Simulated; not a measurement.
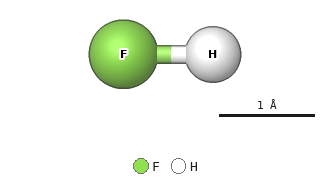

*The structure as given in the input (ball-and-stick view, seen on its broad side).*

## HF: single-point calculation

System: HF.
Method: RKS PBE-D4/def2-SVPD.

Figures and captions count atoms from 1; the log counts them from 0 in places.

Input file:
```yaml
crystal:
  periodic: [false, false, false]
  atoms:
    - { symbol: F, position_ang: [-0.105201, -0.22824, -2.003578] }
    - { symbol: H, position_ang: [0.032598, 0.112504, -1.137167] }
basis:
  gaussian: { orbitals: def2-SVPD }
hamiltonian:
  xc: pbe
  dispersion: d4
output:
  forces: true
```

Hardware: 1 thread of Intel Xeon @ 2.50GHz (Skylake/Cascade Lake), 16 GiB of memory available, shared host.

Launched with:
```bash
dft run input.yaml --threads 1 --pin off --max-ram 2560MiB --backend cpu --events-out ev --progress --plain --runs-dir out
```

The program's output:
```
Engine: dft, x86_64-unknown-linux-gnu
Functional definition: PBE
  parameter kappa = 0.804
  parameter beta = 0.06672455060314922
  exchange = pbe_x(kappa = kappa, mu = beta*pi^2/3)
  correlation = pbe_c(beta = beta)
249 factors; their error is unknown
mean field evaluation 1: about -2727.1251 eV, gradient 3.3e1 eV
mean field evaluation 2: about -2721.1506 eV, gradient 7.1e1 eV
mean field evaluation 4: about -2728.7561 eV, gradient 3.1e-1 eV
mean field evaluation 8: about -2728.7463 eV, gradient 8.2e-4 eV
mean field -2728.74631864 eV, -100.2795775992 hartree, gradient 5.7e-5 eV, S^2 0.000000; 0 other end points of the search recorded, 0 dependent functions left out
the calculation of the forces begins
reference -2728.74634552 eV, -100.2795785873 hartree; 5, 5 occupied and 26, 26 virtual orbitals, 249 factors
Total energy: -2728.74824803 eV, -100.2796485031 hartree
Atom 0 at    -0.105201    -0.228240    -2.003578 Å, force     0.068084     0.168354     0.428075 eV/Å
Atom 1 at     0.032598     0.112504    -1.137167 Å, force    -0.068084    -0.168354    -0.428075 eV/Å
Dipole moment:     0.055048     0.136120     0.346114 e Å
```

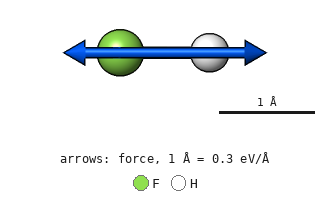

*Forces on the atoms as blue arrows (ball-and-stick view, seen on its broad side; atoms are numbered from 1 in the order of the input).*

The largest act on H2 (0.47 eV/Å); F1 (0.47 eV/Å). The geometry is not a stationary point of this energy.

Key numbers:

```csv
quantity,value
outcome,converged
total energy,−2728.7482 eV
mean-field energy,−2728.7463 eV
largest force (length of the vector),0.465 eV/Å
peak memory,0.084 GiB
```

The run behind this (2 atoms in its input) took 0.22 s on one thread of Intel Xeon Platinum 8259CL (Skylake/Cascade Lake). The machine was shared, so the time is rough. The program was a development build.
